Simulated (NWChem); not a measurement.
## Energy and gradient calculation, with input and output: CH₇GaN₂

- system: CH₇GaN₂
- method: BP86/STO-3G, RKS (NWChem 7.3.0)

The geometry comes from this level: PBE0-D4/def2-TZVP.

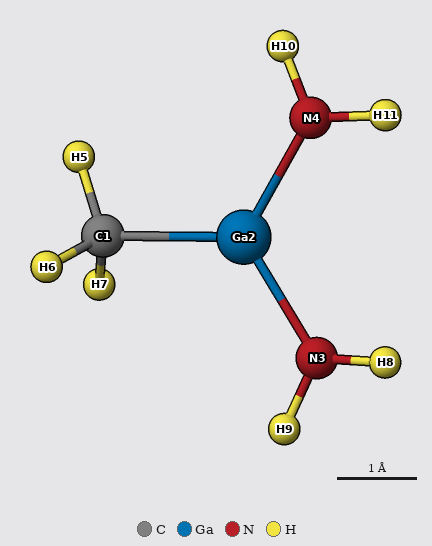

Fig. 1: The structure as given in the input (ball-and-stick view, seen at a tilt; atoms are numbered from 1 in the order of the input). Sticks mark near contacts. Bond lengths as drawn: C–Ga 1.96 Å, C–H 1.09 Å, Ga–N 1.82 Å and H–N 1.01 Å.

**Input file**
```
start ch7gan2
memory total 2200 mb
charge 0

geometry units au noautosym nocenter noautoz
 C   -1.14592992   3.13524461   0.09996651
 Ga   0.12339912  -0.33656022  -0.01398397
 N    0.16327234  -2.35781129   2.77581870
 N    1.33868199  -1.75404379  -2.90734364
 H   -1.40331062   3.90190650  -1.79618468
 H    0.17763426   4.35430694   1.11153691
 H   -2.95477577   3.21650284   1.08886019
 H    1.00514533  -4.06007658   2.83477816
 H   -0.20824782  -1.70755653   4.52135873
 H    1.18674801  -0.92067457  -4.60715229
 H    1.84078222  -3.57914128  -3.06872625
end

basis spherical bse
 * library STO-3G
end

dft
 xc becke88 perdew86
 grid xfine
 convergence energy 1e-08
 iterations 100
 mulliken
 print low
end

task dft gradient
```

Launched with:
```bash
nwchem ch7gan2.nw > ch7gan2.out
```

**What the program printed**
```
Northwest Computational Chemistry Package (NWChem) 7.3.0
             --------------------------------------------------------

           Job information
           ---------------

    nwchem branch   = 7.3.0
    use scalapack   = T
    input           = ch7gan2.nw
    prefix          = ch7gan2.
    data base       = ./ch7gan2.db
    status          = startup
    nproc           =        1

           Memory information
           ------------------

    heap     =     72089594 doubles =      550.0 Mbytes
    stack    =     72089599 doubles =      550.0 Mbytes
    global   =    144179200 doubles =     1100.0 Mbytes (distinct from heap & stack)
    total    =    288358393 doubles =     2200.0 Mbytes
    verify   = yes
    hardfail = no

           Directory information
           ---------------------

  0 permanent = .
  0 scratch   = .

                                NWChem Input Module
                                -------------------

                             Geometry "geometry" -> ""
                             -------------------------

 Output coordinates in a.u. (scale by  1.000000000 to convert to a.u.)

  No.       Tag          Charge          X              Y              Z
 ---- ---------------- ---------- -------------- -------------- --------------
    1 C                    6.0000    -1.14592992     3.13524461     0.09996651
    2 Ga                  31.0000     0.12339912    -0.33656022    -0.01398397
    3 N                    7.0000     0.16327234    -2.35781129     2.77581870
    4 N                    7.0000     1.33868199    -1.75404379    -2.90734364
    5 H                    1.0000    -1.40331062     3.90190650    -1.79618468
    6 H                    1.0000     0.17763426     4.35430694     1.11153691
    7 H                    1.0000    -2.95477577     3.21650284     1.08886019
    8 H                    1.0000     1.00514533    -4.06007658     2.83477816
    9 H                    1.0000    -0.20824782    -1.70755653     4.52135873
   10 H                    1.0000     1.18674801    -0.92067457    -4.60715229
   11 H                    1.0000     1.84078222    -3.57914128    -3.06872625

      Atomic Mass
      -----------

      C                 12.000000
      Ga                68.925700
      N                 14.003070
      H                  1.007825

 Effective nuclear repulsion energy (a.u.)     283.7649214032

            Nuclear Dipole moment (a.u.)
            ----------------------------
        X                 Y               Z
 ---------------- ---------------- ----------------
     7.1074491200   -19.1996174000    -0.6699078200

            XYZ format geometry
            -------------------
    11
 geometry
 C                    -0.60640004     1.65910012     0.05290000
 Ga                    0.06530001    -0.17810001    -0.00740000
 N                     0.08640001    -1.24770009     1.46890010
 N                     0.70840005    -0.92820007    -1.53850011
 H                    -0.74260005     2.06480015    -0.95050007
 H                     0.09400001     2.30420017     0.58820004
 H                    -1.56360011     1.70210012     0.57620004
 H                     0.53190004    -2.14850016     1.50010011
 H                    -0.11020001    -0.90360007     2.39260017
 H                     0.62800005    -0.48720004    -2.43800017
 H                     0.97410007    -1.89400014    -1.62390011

 ==============================================================================
                                internuclear distances
 ------------------------------------------------------------------------------
       center one      |      center two      | atomic units |       a.u.
 ------------------------------------------------------------------------------
    2 Ga               |   1 C                |     3.69833  |     3.69833
    3 N                |   2 Ga               |     3.44529  |     3.44529
    4 N                |   2 Ga               |     3.44350  |     3.44350
    5 H                |   1 C                |     2.06141  |     2.06141
    6 H                |   1 C                |     2.06427  |     2.06427
    7 H                |   1 C                |     2.06311  |     2.06311
    8 H                |   3 N                |     1.89998  |     1.89998
    9 H                |   3 N                |     1.89941  |     1.89941
   10 H                |   4 N                |     1.89919  |     1.89919
   11 H                |   4 N                |     1.89977  |     1.89977
 ------------------------------------------------------------------------------
                         number of included internuclear distances:         10
 ==============================================================================

 ==============================================================================
                                 internuclear angles
 ------------------------------------------------------------------------------
        center 1       |       center 2       |       center 3       |  degrees
 ------------------------------------------------------------------------------
    2 Ga               |   1 C                |   5 H                |   111.32
    2 Ga               |   1 C                |   6 H                |   110.45
    2 Ga               |   1 C                |   7 H                |   110.65
    5 H                |   1 C                |   6 H                |   108.13
    5 H                |   1 C                |   7 H                |   108.47
    6 H                |   1 C                |   7 H                |   107.70
    1 C                |   2 Ga               |   3 N                |   121.99
    1 C                |   2 Ga               |   4 N                |   122.24
    3 N                |   2 Ga               |   4 N                |   115.77
    2 Ga               |   3 N                |   8 H                |   123.77
    2 Ga               |   3 N                |   9 H                |   122.75
    8 H                |   3 N                |   9 H                |   111.40
    2 Ga               |   4 N                |  10 H                |   122.90
    2 Ga               |   4 N                |  11 H                |   124.06
   10 H                |   4 N                |  11 H                |   111.51
 ------------------------------------------------------------------------------
                            number of included internuclear angles:         15
 ==============================================================================

 Summary of "ao basis" -> "" (spherical)
 ------------------------------------------------------------------------------
       Tag                 Description            Shells   Functions and Types
 ---------------- ------------------------------  ------  ---------------------
 *                           STO-3G                   on all atoms

  perdew86 is a nonlocal functional; adding perdew81 local functional.

                                 NWChem DFT Module
                                 -----------------

                      Basis "ao basis" -> "ao basis" (spherical)
                      -----
  [basis functions not shown]

 Summary of "ao basis" -> "ao basis" (spherical)
 ------------------------------------------------------------------------------
       Tag                 Description            Shells   Functions and Types
 ---------------- ------------------------------  ------  ---------------------
 C                           STO-3G                  3        5   2s1p
 Ga                          STO-3G                  8       18   4s3p1d
 N                           STO-3G                  3        5   2s1p
 H                           STO-3G                  1        1   1s

  Caching 1-el integrals
   Time after variat. SCF:      0.1

     ---------------------------------------------
      Total Density - Mulliken Population Analysis
     ---------------------------------------------

    Atom       Charge   Shell Charges
 -----------   ------   -------------------------------------------------------
    1 C    6     6.34   1.99  1.35  3.00
    2 Ga  31    30.04   2.00  2.00  6.00  2.00  5.93  1.09  1.22  9.79
    3 N    7     7.93   2.00  1.61  4.32
    4 N    7     7.93   2.00  1.61  4.32
    5 H    1     0.94   0.94
    6 H    1     0.94   0.94
    7 H    1     0.94   0.94
    8 H    1     0.74   0.74
    9 H    1     0.74   0.74
   10 H    1     0.74   0.74
   11 H    1     0.74   0.74
   Time prior to 1st pass:      0.1

           Memory utilization after 1st SCF pass:
           Heap Space remaining (MW):       31.10            31097626
          Stack Space remaining (MW):       72.09            72089092

   convergence    iter        energy       DeltaE   RMS-Dens  Diis-err    time
 ---------------- ----- ----------------- --------- --------- ---------  ------
 d= 0,ls=0.0,diis     1  -2052.1857444319 -2.34D+03  2.26D-01  6.73D-01     1.2
 d= 0,ls=0.5,diis     2  -2034.2976007039  1.79D+01  3.04D-02  1.78D+02     1.9
 d= 0,ls=0.5,diis     3  -2038.0013231817 -3.70D+00  2.03D-02  1.53D+02     2.6
 d= 0,ls=0.5,diis     4  -2040.2004090008 -2.20D+00  4.59D-02  1.32D+02     3.3
 d= 0,ls=0.5,diis     5  -2044.6464614245 -4.45D+00  3.14D-02  8.42D+01     3.9
 d= 0,ls=0.5,diis     6  -2047.0588011570 -2.41D+00  3.79D-02  5.38D+01     4.6
 d= 0,ls=0.5,diis     7  -2049.3730550161 -2.31D+00  2.39D-02  2.56D+01     5.3
 d= 0,ls=0.5,diis     8  -2050.4697648693 -1.10D+00  1.17D-02  1.37D+01     5.9
 d= 0,ls=0.5,diis     9  -2050.0892035615  3.81D-01  6.01D-03  1.74D+01     6.6
 d= 0,ls=0.5,diis    10  -2049.8640397997  2.25D-01  2.29D-02  1.91D+01     7.3
 d= 0,ls=0.5,diis    11  -2050.7823015802 -9.18D-01  6.43D-02  9.66D+00     7.9
 d= 0,ls=0.5,diis    12  -2051.9757175819 -1.19D+00  2.50D-02  1.10D+00     8.6
 d= 0,ls=0.5,diis    13  -2051.8794445455  9.63D-02  2.03D-02  1.66D+00     9.3
  Resetting Diis
 d= 0,ls=0.5,diis    14  -2051.8486596097  3.08D-02  1.73D-02  1.54D+00     9.9
 d= 0,ls=0.5,diis    15  -2051.9837787394 -1.35D-01  1.25D-01  9.52D-01    10.8
 d= 0,ls=0.5,diis    16  -2048.8681452847  3.12D+00  2.63D-02  4.05D+01    11.7
 d= 0,ls=0.5,diis    17  -2046.9868935006  1.88D+00  2.18D-02  6.06D+01    12.6
 d= 0,ls=0.5,diis    18  -2045.2284135898  1.76D+00  7.31D-03  7.79D+01    13.5
 d= 0,ls=0.5,diis    19  -2044.8523541471  3.76D-01  8.63D-03  7.85D+01    14.3
 d= 0,ls=0.5,diis    20  -2045.4572016312 -6.05D-01  5.98D-03  6.94D+01    15.2
 d= 0,ls=0.5,diis    21  -2045.8256686161 -3.68D-01  5.96D-03  6.35D+01    16.1
 d= 0,ls=0.5,diis    22  -2046.2057642260 -3.80D-01  5.00D-03  5.81D+01    16.9
 d= 0,ls=0.5,diis    23  -2046.5119305712 -3.06D-01  3.85D-03  5.39D+01    17.8
 d= 0,ls=0.5,diis    24  -2046.7286690785 -2.17D-01  8.41D-03  5.09D+01    18.7
 d= 0,ls=0.5,diis    25  -2047.2693165303 -5.41D-01  1.32D-01  4.45D+01    19.6
 d= 0,ls=0.5,diis    26  -2051.9366134993 -4.67D+00  2.37D-02  2.09D+00    20.4
 d= 0,ls=0.5,diis    27  -2052.2086726513 -2.72D-01  2.29D-02  6.26D-01    21.3
 d= 0,ls=0.5,diis    28  -2052.3552847746 -1.47D-01  6.82D-03  8.20D-02    22.1
 d= 0,ls=0.5,diis    29  -2052.3721766016 -1.69D-02  2.73D-03  1.60D-02    23.0
 d= 0,ls=0.5,diis    30  -2052.3752566024 -3.08D-03  1.37D-03  6.67D-03    23.9
 d= 0,ls=0.5,diis    31  -2052.3759283194 -6.72D-04  8.77D-04  6.11D-03    24.7
 d= 0,ls=0.5,diis    32  -2052.3762908550 -3.63D-04  7.10D-04  5.45D-03    25.6
 d= 0,ls=0.5,diis    33  -2052.3766684782 -3.78D-04  6.81D-04  4.03D-03    26.5
 d= 0,ls=0.5,diis    34  -2052.3770578651 -3.89D-04  7.34D-04  2.15D-03    27.3
 d= 0,ls=0.5,diis    35  -2052.3773567574 -2.99D-04  5.16D-04  6.80D-04    28.2
 d= 0,ls=0.5,diis    36  -2052.3774774314 -1.21D-04  3.87D-04  2.04D-04    29.1
 d= 0,ls=0.5,diis    37  -2052.3775319664 -5.45D-05  2.67D-04  5.27D-05    29.9
 d= 0,ls=0.5,diis    38  -2052.3775557290 -2.38D-05  2.30D-04  3.22D-05    30.8
 d= 0,ls=0.5,diis    39  -2052.3775695432 -1.38D-05  2.03D-04  3.58D-05    31.7
 d= 0,ls=0.5,diis    40  -2052.3775815190 -1.20D-05  1.76D-04  3.19D-05    32.6
 d= 0,ls=0.5,diis    41  -2052.3775870812 -5.56D-06  1.46D-04  4.69D-05    33.4
 d= 0,ls=0.5,diis    42  -2052.3775925289 -5.45D-06  1.25D-04  5.08D-05    34.3
 d= 0,ls=0.5,diis    43  -2052.3775988526 -6.32D-06  1.11D-04  4.14D-05    35.2
 d= 0,ls=0.5,diis    44  -2052.3776042880 -5.44D-06  9.82D-05  3.24D-05    36.1
 d= 0,ls=0.5,diis    45  -2052.3776083002 -4.01D-06  8.69D-05  2.73D-05    36.9
 d= 0,ls=0.5,diis    46  -2052.3776111564 -2.86D-06  7.63D-05  2.52D-05    37.8
 d= 0,ls=0.5,diis    47  -2052.3776134327 -2.28D-06  6.73D-05  2.33D-05    38.7
 d= 0,ls=0.5,diis    48  -2052.3776153211 -1.89D-06  5.97D-05  2.11D-05    39.6
 d= 0,ls=0.5,diis    49  -2052.3776170027 -1.68D-06  5.39D-05  1.84D-05    40.5
 d= 0,ls=0.5,diis    50  -2052.3776184737 -1.47D-06  4.80D-05  1.56D-05    41.3
 d= 0,ls=0.5,diis    51  -2052.3776196441 -1.17D-06  4.37D-05  1.35D-05    42.2
 d= 0,ls=0.5,diis    52  -2052.3776208276 -1.18D-06  3.92D-05  1.05D-05    43.1
 d= 0,ls=0.5,diis    53  -2052.3776217092 -8.82D-07  3.53D-05  8.45D-06    44.0
 d= 0,ls=0.5,diis    54  -2052.3776223918 -6.83D-07  3.14D-05  7.02D-06    44.9
 d= 0,ls=0.5,diis    55  -2052.3776229119 -5.20D-07  2.82D-05  6.10D-06    45.7
 d= 0,ls=0.5,diis    56  -2052.3776233528 -4.41D-07  2.52D-05  5.20D-06    46.6
 d= 0,ls=0.5,diis    57  -2052.3776237254 -3.73D-07  2.28D-05  4.40D-06    47.5
 d= 0,ls=0.5,diis    58  -2052.3776240371 -3.12D-07  2.05D-05  3.67D-06    48.3
 d= 0,ls=0.5,diis    59  -2052.3776242941 -2.57D-07  1.87D-05  3.07D-06    49.2
 d= 0,ls=0.5,diis    60  -2052.3776245183 -2.24D-07  1.69D-05  2.50D-06    50.1
 d= 0,ls=0.5,diis    61  -2052.3776247024 -1.84D-07  1.52D-05  2.02D-06    51.0
 d= 0,ls=0.5,diis    62  -2052.3776248546 -1.52D-07  1.38D-05  1.66D-06    51.8
 d= 0,ls=0.5,diis    63  -2052.3776249757 -1.21D-07  1.24D-05  1.35D-06    52.7
 d= 0,ls=0.5,diis    64  -2052.3776250734 -9.76D-08  1.12D-05  1.11D-06    53.6
 d= 0,ls=0.5,diis    65  -2052.3776251533 -7.99D-08  1.02D-05  9.09D-07    54.4
 d= 0,ls=0.5,diis    66  -2052.3776252156 -6.23D-08  9.16D-06  7.44D-07    55.3
 d= 0,ls=0.5,diis    67  -2052.3776252691 -5.36D-08  8.23D-06  6.09D-07    56.2
 d= 0,ls=0.5,diis    68  -2052.3776253122 -4.31D-08  7.41D-06  5.02D-07    57.1
 d= 0,ls=0.5,diis    69  -2052.3776253484 -3.62D-08  6.70D-06  4.15D-07    57.9
 d= 0,ls=0.5,diis    70  -2052.3776253771 -2.87D-08  6.05D-06  3.43D-07    58.8
 d= 0,ls=0.5,diis    71  -2052.3776254008 -2.37D-08  5.48D-06  2.83D-07    59.7
 d= 0,ls=0.5,diis    72  -2052.3776254206 -1.98D-08  4.99D-06  2.32D-07    60.6
 d= 0,ls=0.5,diis    73  -2052.3776254372 -1.66D-08  4.54D-06  1.88D-07    61.4
 d= 0,ls=0.5,diis    74  -2052.3776254509 -1.37D-08  4.13D-06  1.52D-07    62.3
 d= 0,ls=0.5,diis    75  -2052.3776254621 -1.12D-08  3.72D-06  1.22D-07    63.2
 d= 0,ls=0.5,diis    76  -2052.3776254710 -8.85D-09  3.35D-06  1.00D-07    64.0

         Total DFT energy =    -2052.377625478147
      One electron energy =    -3429.376013556897
           Coulomb energy =     1190.622312145550
    Exchange-Corr. energy =      -97.388845470017
 Nuclear repulsion energy =      283.764921403216

 Numeric. integr. density =       57.999999996050

     Total iterative time =     64.8s

     ---------------------------------------------
      Total Density - Mulliken Population Analysis
     ---------------------------------------------

    Atom       Charge   Shell Charges
 -----------   ------   -------------------------------------------------------
    1 C    6     6.34   1.99  1.23  3.12
    2 Ga  31    30.63   2.00  2.00  6.00  2.00  5.95  1.27  2.11  9.31
    3 N    7     7.48   1.99  1.52  3.97
    4 N    7     7.48   1.99  1.52  3.97
    5 H    1     0.93   0.93
    6 H    1     0.93   0.93
    7 H    1     0.93   0.93
    8 H    1     0.82   0.82
    9 H    1     0.82   0.82
   10 H    1     0.82   0.82
   11 H    1     0.82   0.82

     -------------------------------------------
      Total Density - Lowdin Population Analysis
     -------------------------------------------

    Atom       Charge   Shell Charges
 -----------   ------   -------------------------------------------------------
    1 C    6     6.23   1.98  1.05  3.20
    2 Ga  31    30.81   2.00  2.00  6.00  2.00  5.92  1.26  2.32  9.32
    3 N    7     7.29   1.99  1.30  4.00
    4 N    7     7.29   1.99  1.30  4.00
    5 H    1     0.96   0.96
    6 H    1     0.96   0.96
    7 H    1     0.96   0.96
    8 H    1     0.88   0.88
    9 H    1     0.88   0.88
   10 H    1     0.88   0.88
   11 H    1     0.88   0.88

                         DFT ENERGY GRADIENTS

    atom               coordinates                        gradient
                 x          y          z           x          y          z
   1 C      -1.145930   3.135245   0.099967   -0.022116   0.057956   0.000657
   2 Ga      0.123399  -0.336560  -0.013984   -0.020581   0.055902   0.001693
   3 N       0.163272  -2.357811   2.775819    0.010210  -0.082677   0.125579
   4 N       1.338682  -1.754044  -2.907344    0.044626  -0.062790  -0.130338
   5 H      -1.403311   3.901907  -1.796185    0.002907  -0.007044   0.009028
   6 H       0.177634   4.354307   1.111537   -0.005117  -0.007983  -0.004154
   7 H      -2.954776   3.216503   1.088860    0.009701  -0.002964  -0.003886
   8 H       1.005145  -4.060077   2.834778   -0.017793   0.038326  -0.003529
   9 H      -0.208248  -1.707557   4.521359    0.007520  -0.012411  -0.039225
  10 H       1.186748  -0.920675  -4.607152    0.002732  -0.016499   0.038363
  11 H       1.840782  -3.579141  -3.068726   -0.012089   0.040184   0.005811

 Task  times  cpu:       67.0s     wall:       67.0s
 Total times  cpu:       67.0s     wall:       67.0s
```

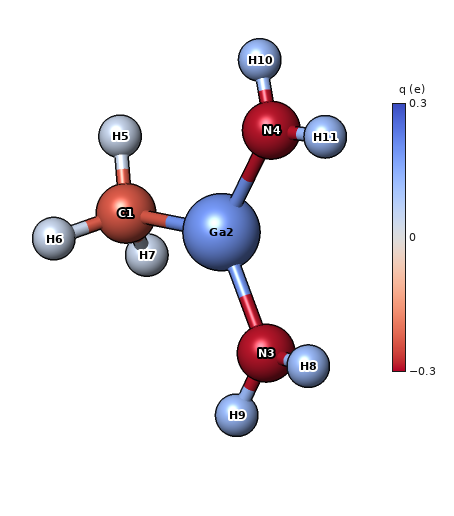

Fig. 2: Löwdin charges, as the colour of each atom (ball-and-stick view, seen at a tilt; atoms are numbered from 1 in the order of the input). By element: C −0.23, Ga +0.19, N −0.29 and H +0.04 to +0.12 e.

**Results in brief**

```csv
quantity,value
outcome,converged
total energy,−2052.377625 hartree
largest force,7.785 eV/Å
hardware,"1 thread of AMD EPYC (Zen 5), 16 GiB of memory available, shared host"
wall time,68 s
peak memory,0.15 GiB
```
